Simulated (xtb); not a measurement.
# A workflow on GeSiH4OF (SMILES F[SiH][O][GeH3]), part 3 of 3

xtb 6.7.1 later snapshot. The steps go on from the part before.

## 4. GeSiSbH7OF: a structure relaxation at GFN2-xTB (run 3)

start.xyz

```xyz
12

F      0.647660     0.468060    -2.787590
Si    -0.377390     0.775240    -1.576620
O      0.291900    -0.017360    -0.336900
Ge     0.266420    -0.288550     1.371830
H     -1.618460     0.136780    -1.980800
H      0.593360     1.015590     2.032070
H     -1.118330    -0.754370     1.717010
H      1.314830    -1.335390     1.561000
Sb     3.670240     2.420000    -2.601020
H      1.980440     2.664050    -2.620800
H      3.728470     2.668400    -0.912730
H      3.467030     0.738050    -2.388770
```

Launch:

```console
$ xtb start.xyz --gfn 2 --chrg 0 --uhf 1 -o tight | tee out.txt
```

The program printed:

```text
* xtb version 6.7.1
   ID    Z sym.   atoms
    1    9 F      1
    2   14 Si     2
    3    8 O      3
    4   32 Ge     4
    5    1 H      5-8, 10-12
    6   51 Sb     9

           -------------------------------------------------
          |                Calculation Setup                |
           -------------------------------------------------

          program call               : xtb start.xyz --gfn 2 --chrg 0 --uhf 1 -o tight
          coordinate file            : start.xyz
          omp threads                :                     1

molecular fragmentation (1/2 indicates fragments):
111111112222
# atoms in fragment 1/2:     8     4
 fragment masses (1/2) :      139.74      124.78
CMA distance (Bohr)    :   9.318
constraining FC (au)   :  0.0500

           -------------------------------------------------
          |                 G F N 2 - x T B                 |
           -------------------------------------------------

      * Hamiltonian:
        H0-scaling (s, p, d)           1.850000    2.230000    2.230000
        zeta-weighting                 0.500000
      * Dispersion:
        s8                             2.700000
        a1                             0.520000
        a2                             5.000000
        s9                             5.000000
      * Repulsion:
        kExp                           1.500000    1.000000
        rExp                           1.000000
      * Coulomb:
        alpha                          2.000000
        third order                    shell-resolved
        anisotropic                    true
        a3                             3.000000
        a5                             4.000000
        cn-shift                       1.200000
        cn-exp                         4.000000
        max-rad                        5.000000

          ...................................................
          :                      SETUP                      :
          :.................................................:
          :  # basis functions                  45          :
          :  # atomic orbitals                  42          :
          :  # shells                           20          :
          :  # electrons                        33          :
          :  max. iterations                   250          :
          :  Hamiltonian                  GFN2-xTB          :
          :  restarted?                      false          :
          :  GBSA solvation                  false          :
          :  PC potential                    false          :
          :  electronic temp.          300.0000000     K    :
          :  accuracy                    1.0000000          :
          :  -> integral cutoff          0.2500000E+02      :
          :  -> integral neglect         0.1000000E-07      :
          :  -> SCF convergence          0.1000000E-05 Eh   :
          :  -> wf. convergence          0.1000000E-03 e    :
          :  Broyden damping             0.4000000          :
          :  net charge                          0          :
          :  unpaired electrons                  1          :
          ...................................................

 iter      E             dE          RMSdq      gap      omega  full diag
   1    -18.2697422 -0.182697E+02  0.797E+00    1.66       0.0  T
   2    -18.3101524 -0.404103E-01  0.672E+00    2.21       1.0  T
   3    -18.3347971 -0.246446E-01  0.351E+00    2.38       1.0  T
[... 9 lines of this table left out ...]
  13    -18.3390016  0.123400E-09  0.225E-04    3.03     128.6  T

   *** convergence criteria satisfied after 13 iterations ***

         #    Occupation            Energy/Eh            Energy/eV
      -------------------------------------------------------------
         1        2.0000           -0.8335818             -22.6829
       ...           ...                  ...                  ...
        11        2.0000           -0.4660159             -12.6809
        12        2.0000           -0.4413597             -12.0100
        13        2.0000           -0.4366607             -11.8821
[... 8 lines of this table left out ...]
        22                         -0.1366760              -3.7191
       ...                                ...                  ...
        42                          1.1043094              30.0498
      -------------------------------------------------------------
                  HL-Gap            0.1111851 Eh            3.0255 eV
             Fermi-level           -0.2931741 Eh           -7.9777 eV

 SCC (total)                   0 d,  0 h,  0 min,  0.007 sec
 SCC setup                      ...        0 min,  0.000 sec (  1.039%)
 Dispersion                     ...        0 min,  0.000 sec (  0.459%)
 classical contributions        ...        0 min,  0.000 sec (  0.096%)
 integral evaluation            ...        0 min,  0.001 sec ( 13.239%)
 iterations                     ...        0 min,  0.004 sec ( 59.591%)
 molecular gradient             ...        0 min,  0.002 sec ( 24.168%)
 printout                       ...        0 min,  0.000 sec (  1.266%)

[... 36 lines left out ...]
          :   energy convergence         0.1000000E-05 Eh   :
[... 27 lines left out ...]
 * total energy  :   -18.2704816 Eh     change       -0.1752767E-09 Eh
[... 33 lines left out ...]
 * total energy  :   -18.2715355 Eh     change       -0.9146995E-03 Eh
[... 33 lines left out ...]
 * total energy  :   -18.2724396 Eh     change       -0.5563731E-03 Eh
[... 33 lines left out ...]
 * total energy  :   -18.2748232 Eh     change       -0.1452153E-02 Eh
[... 33 lines left out ...]
 * total energy  :   -18.2820223 Eh     change       -0.4426644E-02 Eh
[... 33 lines left out ...]
 * total energy  :   -18.2720724 Eh     change        0.1604296E-01 Eh
[... 33 lines left out ...]
 * total energy  :   -18.3099710 Eh     change       -0.7676568E-02 Eh
[... 33 lines left out ...]
 * total energy  :   -18.3268375 Eh     change       -0.8263005E-02 Eh
[... 33 lines left out ...]
 * total energy  :   -18.3299602 Eh     change        0.5150428E-04 Eh
[... 33 lines left out ...]
 * total energy  :   -18.3313227 Eh     change        0.4714029E-03 Eh
[... 44 lines left out ...]
 * total energy  :   -18.3326210 Eh     change       -0.1004490E-03 Eh
[... 33 lines left out ...]
 * total energy  :   -18.3331735 Eh     change       -0.3389352E-03 Eh
[... 33 lines left out ...]
 * total energy  :   -18.3337858 Eh     change       -0.3384036E-03 Eh
[... 33 lines left out ...]
 * total energy  :   -18.3347367 Eh     change       -0.4447393E-03 Eh
[... 33 lines left out ...]
 * total energy  :   -18.3352390 Eh     change       -0.1531276E-03 Eh
[... 33 lines left out ...]
 * total energy  :   -18.3357597 Eh     change       -0.2567498E-03 Eh
[... 33 lines left out ...]
 * total energy  :   -18.3362462 Eh     change       -0.2029839E-03 Eh
[... 33 lines left out ...]
 * total energy  :   -18.3369341 Eh     change       -0.4259633E-03 Eh
[... 33 lines left out ...]
 * total energy  :   -18.3381790 Eh     change       -0.6316488E-03 Eh
[... 33 lines left out ...]
 * total energy  :   -18.3375687 Eh     change        0.7930582E-03 Eh
[... 33 lines left out ...]
 * total energy  :   -18.3386727 Eh     change       -0.8791643E-04 Eh
[... 44 lines left out ...]
 * total energy  :   -18.3389950 Eh     change       -0.2119152E-03 Eh
[... 33 lines left out ...]
 * total energy  :   -18.3394889 Eh     change       -0.1734823E-03 Eh
[... 33 lines left out ...]
 * total energy  :   -18.3399818 Eh     change       -0.2548314E-03 Eh
[... 33 lines left out ...]
 * total energy  :   -18.3403270 Eh     change       -0.1405257E-03 Eh
[... 33 lines left out ...]
 * total energy  :   -18.3406787 Eh     change       -0.1241510E-03 Eh
[... 33 lines left out ...]
 * total energy  :   -18.3408591 Eh     change       -0.7800834E-04 Eh
[... 33 lines left out ...]
 * total energy  :   -18.3410385 Eh     change       -0.9517489E-04 Eh
[... 33 lines left out ...]
 * total energy  :   -18.3411323 Eh     change       -0.3999788E-04 Eh
[... 33 lines left out ...]
 * total energy  :   -18.3411790 Eh     change       -0.1635425E-04 Eh
[... 33 lines left out ...]
 * total energy  :   -18.3412198 Eh     change       -0.9626972E-05 Eh
[... 35 lines left out ...]
 * total energy  :   -18.3412767 Eh     change       -0.2029658E-04 Eh
[... 35 lines left out ...]
 * total energy  :   -18.3413120 Eh     change       -0.8957158E-05 Eh
[... 46 lines left out ...]
 * total energy  :   -18.3413203 Eh     change       -0.1980749E-05 Eh
[... 37 lines left out ...]
 * total energy  :   -18.3413302 Eh     change       -0.9867807E-06 Eh
[... 37 lines left out ...]
 * total energy  :   -18.3413399 Eh     change       -0.3322878E-05 Eh
[... 35 lines left out ...]
 * total energy  :   -18.3413438 Eh     change       -0.1652247E-05 Eh
[... 35 lines left out ...]
 * total energy  :   -18.3413477 Eh     change       -0.2224338E-05 Eh
[... 35 lines left out ...]
 * total energy  :   -18.3413527 Eh     change       -0.2337253E-05 Eh
[... 36 lines left out ...]
 * total energy  :   -18.3413565 Eh     change       -0.1895700E-05 Eh
[... 36 lines left out ...]
 * total energy  :   -18.3413592 Eh     change       -0.1139792E-05 Eh
[... 22 lines left out ...]
   *** GEOMETRY OPTIMIZATION CONVERGED AFTER 82 ITERATIONS ***
[... 18 lines left out ...]
 final structure:
[... 57 lines left out ...]
          :  -> SCF convergence          0.1000000E-05 Eh   :
[... 11 lines left out ...]
   *** convergence criteria satisfied after 3 iterations ***
[... 16 lines left out ...]
 SCC (total)                   0 d,  0 h,  0 min,  0.004 sec
 SCC setup                      ...        0 min,  0.000 sec (  0.956%)
 Dispersion                     ...        0 min,  0.000 sec (  0.556%)
 classical contributions        ...        0 min,  0.000 sec (  0.166%)
 integral evaluation            ...        0 min,  0.001 sec ( 24.729%)
 iterations                     ...        0 min,  0.001 sec ( 23.743%)
 molecular gradient             ...        0 min,  0.002 sec ( 47.260%)
 printout                       ...        0 min,  0.000 sec (  2.330%)

         :::::::::::::::::::::::::::::::::::::::::::::::::::::
         ::                     SUMMARY                     ::
         :::::::::::::::::::::::::::::::::::::::::::::::::::::
         :: total energy             -18.341359933996 Eh    ::
         :: gradient norm              0.000190910019 Eh/a0 ::
         :: HOMO-LUMO gap              2.611218178071 eV    ::
         ::.................................................::
         :: SCC energy               -18.416800980344 Eh    ::
         :: -> isotropic ES            0.051202377540 Eh    ::
         :: -> anisotropic ES         -0.000729909798 Eh    ::
         :: -> anisotropic XC         -0.000558430954 Eh    ::
         :: -> dispersion             -0.009203453377 Eh    ::
         :: repulsion energy           0.075441046348 Eh    ::
         :: add. restraining           0.000000000000 Eh    ::
         :: total charge               0.000000000000 e     ::
         :::::::::::::::::::::::::::::::::::::::::::::::::::::

           -------------------------------------------------
          |                Property Printout                |
           -------------------------------------------------

    * Orbital Energies and Occupations

         #    Occupation            Energy/Eh            Energy/eV
      -------------------------------------------------------------
         1        2.0000           -0.8512047             -23.1625
       ...           ...                  ...                  ...
         5        2.0000           -0.5970976             -16.2479
         6        2.0000           -0.5210322             -14.1780
         7        2.0000           -0.5152996             -14.0220
[... 20 lines of this table left out ...]
        28                         -0.0033244              -0.0905
       ...                                ...                  ...
        42                          1.1336721              30.8488
      -------------------------------------------------------------
                  HL-Gap            0.0959605 Eh            2.6112 eV
             Fermi-level           -0.2890965 Eh           -7.8667 eV

     #   Z          covCN         q      C6AA      α(0)
     1   9          0.727    -0.273    12.020     4.094
     2  14          3.363     0.594   108.192    20.681
     3   8          1.551    -0.420    21.304     6.227
[... 8 lines of this table left out ...]
    12   1          0.924    -0.124     6.474     3.979

 Mol. C6AA /au·bohr⁶  :       4258.302938
 Mol. C8AA /au·bohr⁸  :     252054.936001
 Mol. α(0) /au        :        116.068136

Wiberg/Mayer (AO) data.
largest (>0.10) Wiberg bond orders for each atom

 ---------------------------------------------------------------------------
     #   Z sym  total        # sym  WBO       # sym  WBO       # sym  WBO
 ---------------------------------------------------------------------------
     1   9      1.203 --     2      1.017
     2  14      4.011 --     3      1.167     1      1.017    10      0.887
                             5      0.886
     3   8      2.380 --     2      1.167     4      1.029
     4  32      3.640 --     3      1.029     7      0.830     8      0.830
                             6      0.829
     5   1      0.997 --     2      0.886
     6   1      1.000 --     4      0.829
     7   1      0.998 --     4      0.830
[... 4 lines of this table left out ...]
    12   1      0.985 --     9      0.915
 ---------------------------------------------------------------------------

Topologies differ in total number of bonds
Writing topology from bond orders to xtbtopo.mol

molecular dipole:
                 x           y           z       tot (Debye)
 q only:       -0.489      -0.042      -0.050
   full:       -0.596      -0.102       0.083       1.551
molecular quadrupole (traceless):
                xx          xy          yy          xz          yz          zz
 q only:       -4.103      -2.385       0.149       0.859      -1.488       3.955
  q+dip:       -5.089      -3.234       2.929       1.276       0.669       2.161
   full:       -5.289      -3.460       2.008       1.425      -0.290       3.281

           -------------------------------------------------
          |                Geometry Summary                 |
           -------------------------------------------------

      molecular mass/u    :      264.5262259
   center of mass at/Å    :        1.9087204       0.9516277      -1.1199542
  moments of inertia/u·Å² :        0.3269640E+03   0.1138100E+04   0.1451688E+04
rotational constants/cm⁻¹ :        0.5155807E-01   0.1481208E-01   0.1161244E-01

 * 8 selected distances

     #   Z          #   Z                                           value/Å
     1   9          2  14                                         1.6199480
     2  14          3   8                                         1.5998082
     3   8          4  32                                         1.7489174 (max)
     2  14          5   1                                         1.4505591 (min)
     4  32          6   1                                         1.4967288
     4  32          7   1                                         1.5010239
     4  32          8   1                                         1.4952495
     2  14         10   1                                         1.4519976

 * 5 distinct bonds (by element types)

   Z      Z             #   av. dist./Å        max./Å        min./Å
   1 H   14 Si          2     1.4512783     1.4519976     1.4505591
   8 O   14 Si          1     1.5998082     1.5998082     1.5998082
   9 F   14 Si          1     1.6199480     1.6199480     1.6199480
   1 H   32 Ge          3     1.4976674     1.5010239     1.4952495
   8 O   32 Ge          1     1.7489174     1.7489174     1.7489174

optimized geometry written to: xtbopt.xyz

           -------------------------------------------------
          | TOTAL ENERGY              -18.341359933996 Eh   |
          | GRADIENT NORM               0.000190910019 Eh/α |
          | HOMO-LUMO GAP               2.611218178071 eV   |
           -------------------------------------------------

------------------------------------------------------------------------
------------------------------------------------------------------------
 total:
 * wall-time:     0 d,  0 h,  0 min,  0.444 sec
 *  cpu-time:     0 d,  0 h,  0 min,  0.443 sec
 * ratio c/w:     0.999 speedup
 SCF:
 * wall-time:     0 d,  0 h,  0 min,  0.007 sec
 *  cpu-time:     0 d,  0 h,  0 min,  0.007 sec
 * ratio c/w:     1.000 speedup
 ANC optimizer:
 * wall-time:     0 d,  0 h,  0 min,  0.430 sec
 *  cpu-time:     0 d,  0 h,  0 min,  0.430 sec
 * ratio c/w:     0.999 speedup
```

Standard error:

```text
normal termination of xtb
```

Wall time 0.46 s (1 thread of Arm Neoverse V2, shared host).

The path in brief:

| step | energy from the first frame kept (eV) |
| --- | --- |
| 0 | 0.0000 |
| 4 | -0.0533 |
| 8 | -0.3140 |
| 12 | -1.0746 |
| 16 | -1.6185 |
| 20 | -1.6909 |
| 24 | -1.7226 |
| 28 | -1.7621 |
| 32 | -1.7895 |
| 36 | -1.8421 |
| 40 | -1.8556 |
| 44 | -1.8778 |
| 48 | -1.9006 |
| 52 | -1.9151 |
| 56 | -1.9225 |
| 60 | -1.9249 |
| 64 | -1.9274 |
| 68 | -1.9279 |
| 72 | -1.9283 |
| 76 | -1.9285 |
| 80 | -1.9287 |
| 81 | -1.9287 |

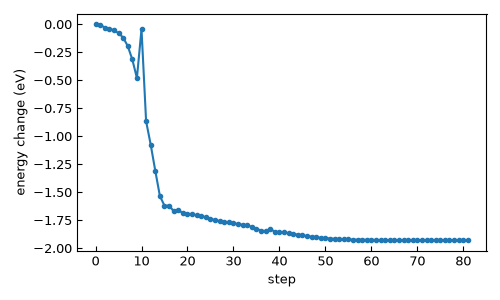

Energy along the run.

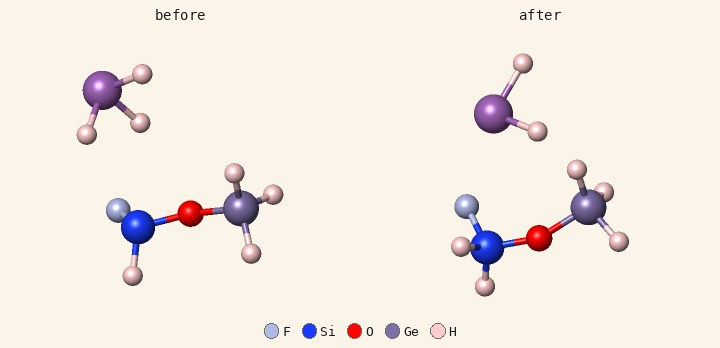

Before and after, at one scale.

After the run. Bond lengths: F1–Si2 1.620 Å, Si2–O3 1.600 Å, O3–Ge4 1.749 Å, Si2–H5 1.451 Å, Ge4–H6 1.497 Å, Ge4–H7 1.501 Å, Ge4–H8 1.495 Å, Si2–H10 1.452 Å, Sb9–H11 1.743 Å, Sb9–H12 1.751 Å. Some angles: F1–Si2–O3 109.8°, Si2–O3–Ge4 158.3°, F1–Si2–H5 104.7°, F1–Si2–H10 104.1°, O3–Si2–H5 107.5°, O3–Si2–H10 110.3°, O3–Ge4–H6 107.0°, O3–Ge4–H7 102.0°, O3–Ge4–H8 106.3°, H5–Si2–H10 120.1°.

## 5. Outcome

This closing draws on all 3 parts.

| quantity | value |
| --- | --- |
| run 1, GFN2-xTB: total energy at the end | -14.56161 Eh |
| run 1, GFN2-xTB: dipole moment | 2.62 D |
| run 1, GFN2-xTB: HOMO energy (partly filled) | -8.36 eV |
| run 1, GFN2-xTB: LUMO energy | -4.72 eV |
| run 1, GFN2-xTB: dispersion energy | -11.75 kJ/mol |
| run 1, GFN2-xTB: mean polarisability (D4 model) | 73.8 bohr³ |
| SbH3: total energy at the end | -3.70574 Eh |
| SbH3: dipole moment | 1.20 D |
| SbH3: HOMO energy | -10.46 eV |
| SbH3: LUMO energy | -5.63 eV |
| SbH3: HOMO–LUMO gap | 4.84 eV |
| SbH3: dispersion energy | -3.40 kJ/mol |
| SbH3: mean polarisability (D4 model) | 46.7 bohr³ |
| GeSiSbH7OF: total energy at the end | -18.34136 Eh |
| GeSiSbH7OF: dipole moment | 1.55 D |
| GeSiSbH7OF: HOMO energy (partly filled) | -7.95 eV |
| GeSiSbH7OF: LUMO energy | -5.33 eV |
| GeSiSbH7OF: dispersion energy | -24.16 kJ/mol |
| GeSiSbH7OF: mean polarisability (D4 model) | 116.1 bohr³ |

The optimisation (run 1, GFN2-xTB) took 3 steps and changed the energy by -0.000 eV. The optimisation (SbH3) took 7 steps and changed the energy by -0.018 eV. Mulliken charges (SbH3) run from -0.07 on H4 to +0.22 on Sb1. The optimisation (GeSiSbH7OF) took 82 steps and changed the energy by -1.929 eV. Bonds broke or formed on the way.
